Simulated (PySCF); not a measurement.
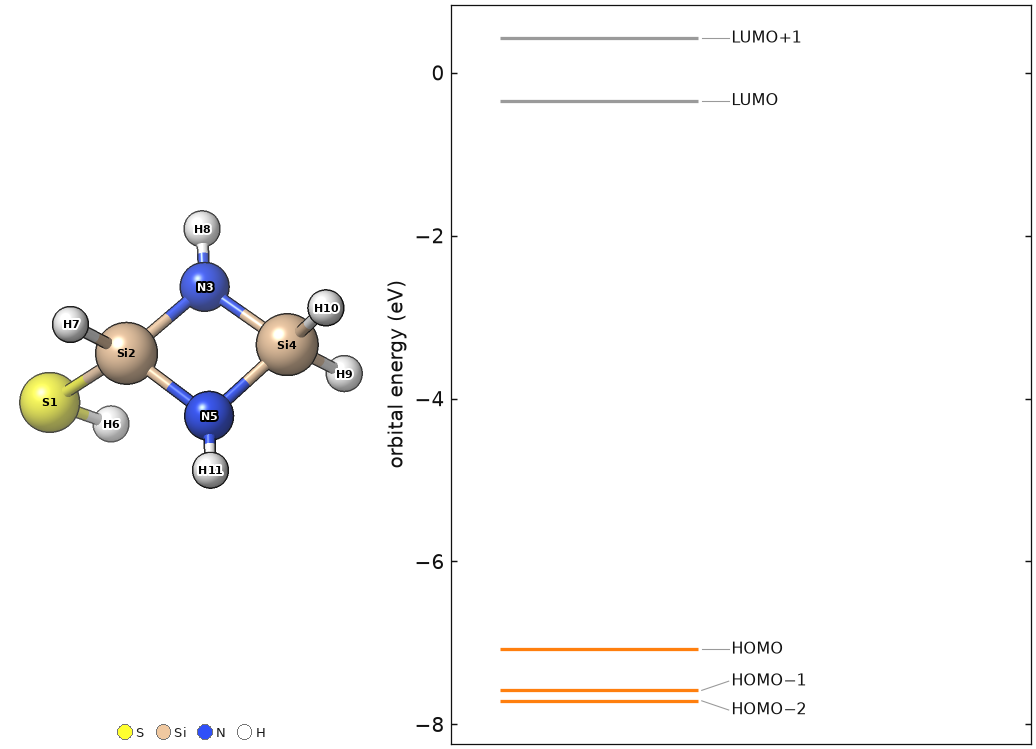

Si₂N₂H₆S, SMILES S[SiH]1N[SiH2]N1. Kohn-Sham orbital energies near the frontier, PBE0/def2-SVPD, PySCF, at a GFN2-xTB geometry (no frequency check), isolated molecule; empty levels in grey, levels within 0.03 eV side by side.

Where do the frontier orbitals lie?

HOMO at −7.08 eV, LUMO at −0.34 eV, 6.73 eV apart.

On which atoms do HOMO and LUMO mostly sit?

HOMO: N5/N3 29 % each, S1 26 %. LUMO: Si4 28 %, Si2 14 %, S1 10 % (Löwdin shares).

List the levels with the atoms that carry most of them (a dash for levels above zero or within 0.03 eV of another, where shares mean little).

| orbital | energy (eV) | Löwdin shares |
| --- | --- | --- |
| LUMO+1 | 0.42 | – |
| LUMO | −0.34 | Si4 28 %, Si2 14 %, S1 10 % |
| HOMO | −7.08 | N5/N3 29 % each, S1 26 % |
| HOMO−1 | −7.58 | N3/N5 20 % each, S1 15 % |
| HOMO−2 | −7.71 | S1 53 %, N5/N3 13 % each |

Known limits of this run: the tight-binding geometry is rougher than a DFT one and adds to the error; empty levels above zero depend strongly on the basis.

Run time: the TDDFT PBE0/def2-SVPD run behind this (11 atoms in its input) took 13 s of wall time on one thread of Arm Neoverse V2, with a peak memory of 0.7 GiB. The host was shared, so the time is rough.
